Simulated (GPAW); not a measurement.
# Run report: MnN2H4, calculation of the molecule and its ions (part 1 of 2)

- system: MnN2H4 (Mn(NH2)2), multiplicity 6, SMILES [NH2][Mn][NH2]
- method: RPBE/real-space grid, UKS, scalar-relativistic datasets (GPAW 26.7.0)

The geometry comes from this level: GFN2-xTB.

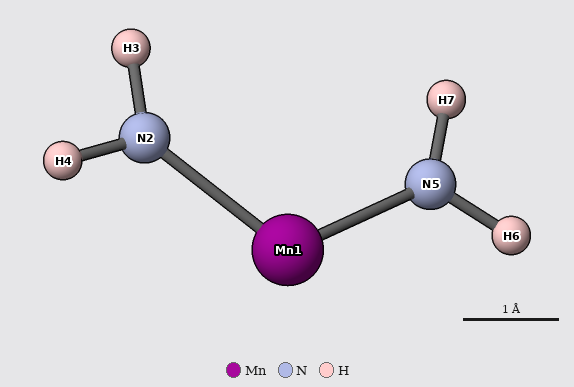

**Figure 1.** The structure as given in the input (ball-and-stick view, seen at a tilt; atoms are numbered from 1 in the order of the input). Sticks mark near contacts. Bond lengths as drawn: H–N 1.02 Å and Mn–N 1.92 Å.

Results in brief

- outcome: converged
- ionisation energy: 7.21 eV
- hardware: 1 thread of Intel Xeon @ 2.70GHz, 189 GiB of memory available, shared host
- wall time: 75 s
- peak memory: 0.47 GiB

Remarks

On so coarse a grid the energy depends on the position of the molecule, which gives spurious forces.

The input (calc.py)
```python
from ase.io import read
from gpaw import GPAW

mol = read("mol.xyz")
mol.center(vacuum=4.5)

energies = {}
for name, charge, unpaired in [("neutral", 0, 5), ("oxidised", 1, 4)]:
    mol.set_initial_magnetic_moments([unpaired / len(mol)] * len(mol))
    calc = GPAW(mode="fd",
                h=0.25,
                xc="RPBE",
                charge=charge,
                occupations={"name": "fermi-dirac", "width": 0.01, "fixmagmom": unpaired > 0},
                maxiter=100,
                symmetry="off",
                txt="-")
    mol.calc = calc
    energies[name] = mol.get_potential_energy()
    print(f'{name:10} {energies[name]:12.5f} eV')

ip = energies["oxidised"] - energies["neutral"]
print(f"Vertical IP = {ip:.3f} eV")
```

File mol.xyz
```
7

Mn     0.587560    -0.861300    -0.020000
N      0.049940    -0.030170     1.626050
H     -0.516000     0.798480     1.797990
H      0.304440    -0.382620     2.545760
N     -0.028320    -0.000360    -1.621710
H      0.194520    -0.356020    -2.548090
H     -0.592150     0.831990    -1.780000
```

Launch command:
```bash
python calc.py > calc.log
```

What the program printed
```
__  _  _
 | _ |_)|_||  |
 |__||  | ||/\| - 26.7.0

units:  Angstrom and eV
cores:  1
OpenMP: False

Versions:
  Python: 3.12.14
  ASE:    3.29.0
  Numpy:  2.5.5
  Scipy:  1.18.1
  Libxc:  7.0.0

Input parameters:
  mode=FD(),
  charge=0.0,
  h=0.25,
  maxiter=100,
  occupations=Occupations(name='fermi-dirac', width=0.01, fixmagmom=True),
  symmetry=Symmetry(point_group=False, time_reversal=False),
  xc=XC(name='RPBE')

Diagonalizing LCAO Hamiltonian
Converting LCAO to fd mode
        .------------------------.
       /|                        |
      / |                        |
     /  |                        |
    /   |                        |
   /    |                        |
  /     |                        |
 *      |                        |
 |      |                        |
 |      |       H H              |
 |      |        N               |
 |      |                        |
 |      |                        |
 |      |         Mn             |
 |      |       HN               |
 |      |        H               |
 |      |                        |
 |      .------------------------.
 |     /                        /
 |    /                        /
 |   /                        /
 |  /                        /
 | /                        /
 |/                        /
 *------------------------*

Atoms  # Å, Bohr magnetons
|   | symbol |        x |        y |        z |    initial magnetic moments |
|---|--------|----------|----------|----------|-----------------------------|
| 0 |     Mn | 5.679710 | 4.500000 | 7.028090 | ( 0.0000,  0.0000,  0.7143) |
| 1 |      N | 5.142090 | 5.331130 | 8.674140 | ( 0.0000,  0.0000,  0.7143) |
| 2 |      H | 4.576150 | 6.159780 | 8.846080 | ( 0.0000,  0.0000,  0.7143) |
| 3 |      H | 5.396590 | 4.978680 | 9.593850 | ( 0.0000,  0.0000,  0.7143) |
| 4 |      N | 5.063830 | 5.360940 | 5.426380 | ( 0.0000,  0.0000,  0.7143) |
| 5 |      H | 5.286670 | 5.005280 | 4.500000 | ( 0.0000,  0.0000,  0.7143) |
| 6 |      H | 4.500000 | 6.193290 | 5.268090 | ( 0.0000,  0.0000,  0.7143) |

Unit cell  # Å
| periodic |         x |         y |         z |   lengths |    angles |
|----------|-----------|-----------|-----------|-----------|-----------|
|       no | 10.179710 |  0.000000 |  0.000000 | 10.179710 | 90.000000 |
|       no |  0.000000 | 10.693290 |  0.000000 | 10.693290 | 90.000000 |
|       no |  0.000000 |  0.000000 | 14.093850 | 14.093850 | 90.000000 |

Number of symmetries: 1
Symmetry operations  # r_c * U_cc + t_c -> r_c
|   | kind |            matrix            |
|---|------|------------------------------|
| 0 |  E   |  1, 0, 0,  0, 1, 0,  0, 0, 1 |

BZ-sampling:
  Number of BZ points: 1
  Number of IBZ points: 1

  Monkhorst-Pack size: [1, 1, 1]
  Monkhorst-Pack shift: [0, 0, 0]

K-points  # in reciprocal-cell coordinates
|   |                                coordinates |     weight |
|---|--------------------------------------------|------------|
| 0 | (  0.00000000,   0.00000000,   0.00000000) | 1.00000000 |

Uniform wave function grid shape: (np.int64(39), np.int64(43), np.int64(55))
Spin-components: 2 (collinear spins)
Bands:           25
Projectors:      28
Spin-degeneracy: 1
Datatype:        float64

  Storage: CPU
  Wave functions: 36_894_000 bytes (36_894_000 per core)

Parallelization:
  kpt:    1
  domain: 1
  band:   1

Density:
  Valence electrons: 29.0
  Components: 2
  Grid points: [40 44 56]
  Charge: 0.0  # |e|

Potential:
  Grid points: [40 44 56]

species:
  Mn:
    name:    Manganese
    Z:       25.0
    valence: 15
    core:    10
    charge:  0.0  # [|e|]
    file:    Mn.RPBE.gz
    compensation charges:
      type: gauss
      rc: 0.38  # [Å]
      lmax: 2
    cutoffs:
      filter: 2.14  # [Å]
      core: 0.86  # [Å]
    projectors
    | kind |    occ | energy [eV] | rcut [Å] |
    |------|--------|-------------|----------|
    |   3s |  2.000 |     -85.954 |    1.275 |
    |   4s |  2.000 |      -5.040 |    1.275 |
    |   3p |  6.000 |     -54.618 |    1.281 |
    |   4p |  0.000 |      -1.367 |    1.281 |
    |   3d |  5.000 |      -6.715 |    1.138 |
    |    d |        |      20.497 |    1.138 |

    Using partial waves for Mn as LCAO basis

  N:
    name:    Nitrogen
    Z:       7.0
    valence: 5
    core:    2
    charge:  0.0  # [|e|]
    file:    N.RPBE.gz
    compensation charges:
      type: gauss
      rc: 0.18  # [Å]
      lmax: 2
    cutoffs:
      filter: 1.11  # [Å]
      core: 0.96  # [Å]
    projectors
    | kind |    occ | energy [eV] | rcut [Å] |
    |------|--------|-------------|----------|
    |   2s |  2.000 |     -18.658 |    0.603 |
    |   2p |  3.000 |      -7.050 |    0.529 |
    |    s |        |       8.553 |    0.603 |
    |    p |        |      20.161 |    0.529 |
    |    d |        |       0.000 |    0.577 |

    Using partial waves for N as LCAO basis

  H:
    name:    Hydrogen
    Z:       1.0
    valence: 1
    core:    0
    charge:  0.0  # [|e|]
    file:    H.RPBE.gz
    compensation charges:
      type: gauss
      rc: 0.15  # [Å]
      lmax: 2
    cutoffs:
      filter: 0.85  # [Å]
      core: 0.53  # [Å]
    projectors
    | kind |    occ | energy [eV] | rcut [Å] |
    |------|--------|-------------|----------|
    |   1s |  1.000 |      -6.572 |    0.476 |
    |    s |        |      20.639 |    0.476 |
    |    p |        |       0.000 |    0.476 |

    Using partial waves for H as LCAO basis

Reference energy: -34537.204324  # eV

eigensolver:
  PPCG
  Converge bands: occupied
  niter=2

density mixing:
  MSR1-Mixer
  Pratt-step length: 0.05
  Maximum mixing coefficient: 0.75
  Old densities: 10
  SVD Regularization: 0.005
  Good broyden scale: 1.0
  Trust region scale: 1.0
  Backstep threshold: 4.0
  History deletion threshold: 6.0
  Fourier metric: weight=20.0, sigma=0.015

occupation numbers:
  Fixed magnetic moment: 5.000
  Fermi-Dirac:
    width: 0.0100  # eV

FastPoissonSolver using
    Stencil: 6*3+1=19 point O(h^6) finite-difference Laplacian
    FFT axes: []
    FST axes: [np.int64(0), np.int64(1), np.int64(2)]

xc functional:
  name: RPBE with 2 nearest neighbor stencil
interpolation: tri-quintic # 5. degree polynomial

Initialization done in: 1.695 s

convergence criteria:
- Maximum [total energy] change in last 3 cyles: 0.0005 eV / valence electron
- Maximum integral of absolute [dens]ity change: 0.0001 electrons / valence electron
- Maximum integral of absolute [eigenst]ate change: 4e-08 eV^2 / valence electron
maximum number of iterations: 100

SCF iterations
|iter     |     time |      energy | eigst |  dens |  magmom |
|---------|----------|-------------|-------|-------|---------|
|iter:   1| 00:00:03 |  -39.412224 | +0.89 |       |  +4.9988|
|iter:   2| 00:00:05 |  -38.307152 | -0.23 | -0.35 |  +4.9989|
|iter:   3| 00:00:07 |  -37.701104 | +0.13 | -0.39 |  +4.9996|
|iter:   4| 00:00:09 |  -39.275952 | +0.07 | -0.79 |  +4.9998|
|iter:   5| 00:00:11 |  -37.681023 | -0.48 | -0.85 |  +4.9998|
|iter:   6| 00:00:13 |  -37.844547 | -1.12 | -1.05 |  +5.0000|
|iter:   7| 00:00:16 |  -37.873128 | -1.70 | -1.57 |  +5.0000|
|iter:   8| 00:00:18 |  -37.876240 | -2.41 | -2.08 |  +5.0000|
|iter:   9| 00:00:20 |  -37.876732c| -3.06 | -2.59 |  +5.0000|
|iter:  10| 00:00:22 |  -37.876791c| -3.64 | -2.90 |  +5.0000|
|iter:  11| 00:00:24 |  -37.876805c| -4.28 | -3.24 |  +5.0000|
|iter:  12| 00:00:26 |  -37.876809c| -4.95 | -3.63 |  +5.0000|
|iter:  13| 00:00:28 |  -37.876811c| -5.51 | -4.08c|  +5.0000|
|iter:  14| 00:00:31 |  -37.876811c| -6.17 | -4.46c|  +5.0000|
|iter:  15| 00:00:33 |  -37.876811c| -6.69 | -4.78c|  +5.0000|
|iter:  16| 00:00:35 |  -37.876811c| -7.31 | -5.17c|  +5.0000|
|iter:  17| 00:00:37 |  -37.876811c| -7.71c| -5.49c|  +5.0000|

Converged in 17 steps
SCF loop duration: 35.377 s (2.081 s/step)
Energy contributions relative to reference atoms: (reference = -34537.204324)

Energy contributions:
  Kinetic:          40.145686
  Coulomb:         -42.729022
  Zero:              2.369203
  External:          0.000000
  Xc:              -37.662678
  Entropy:          -0.000000
  Spinorbit:         0.000000
  ----------------------------
  Free energy:     -37.876811
  Extrapolated:    -37.876811

dipole moment: (0.240070, -0.353537, -0.012862)  # |e|*Ang

Total magnetic moment: (0.000000, 0.000000, 5.000000)

Local magnetic moments
|        x |        y |         z |
|----------|----------|-----------|
| 0.000000 | 0.000000 |  4.110360 |  # Mn   0
| 0.000000 | 0.000000 |  0.039020 |  # N    1
| 0.000000 | 0.000000 | -0.000554 |  # H    2
| 0.000000 | 0.000000 |  0.007392 |  # H    3
| 0.000000 | 0.000000 |  0.041720 |  # N    4
| 0.000000 | 0.000000 |  0.007408 |  # H    5
| 0.000000 | 0.000000 | -0.000661 |  # H    6
```
